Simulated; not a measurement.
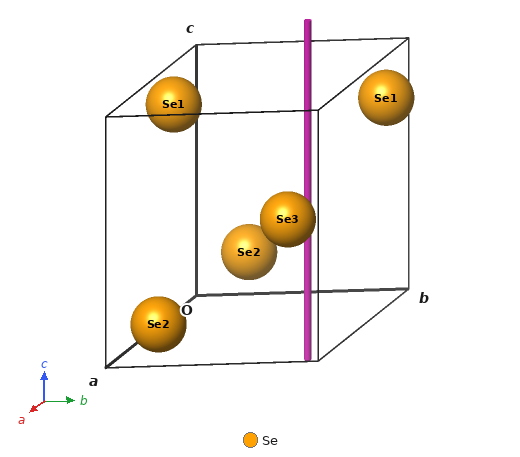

The coloured rod is the axis of a symmetry operation of the crystal. Crystal: Se, the input geometry of an electronic-structure calculation (not necessarily at equilibrium). All values are computed from the atomic coordinates in the standard setting (tolerance 0.002 Å).

a = 4.037 Å, b = 4.037 Å, c = 5.122 Å, α = 90.00°, β = 90.00°, γ = 120.00°.

```
atom       x       y       z
 Se1  0.2488  0.0000  0.8333
 Se2  0.0000  0.2488  0.1667
 Se3  0.7512  0.7512  0.5000
```

Take the operation x, y, z → −y+1, x−y+1, z+1/3.

### What kind of operation is it, and where does it lie?

It is a 3₁ screw rotation with translation (0, 0, 1/3), about the line along [0 0 1] through (1/3, 2/3, 1/2).

### Onto which atom does it carry each atom (up to whole multiples of a, b and c)?

Se1 → Se2, Se2 → Se3, Se3 → Se1.

### What is the crystal's space group?

No. 152, P3₁21.

Run time: the PBEsol single point behind this (3 atoms in its input) needed 76 s of wall time on 4 threads (processor not recorded). The program was a development build.
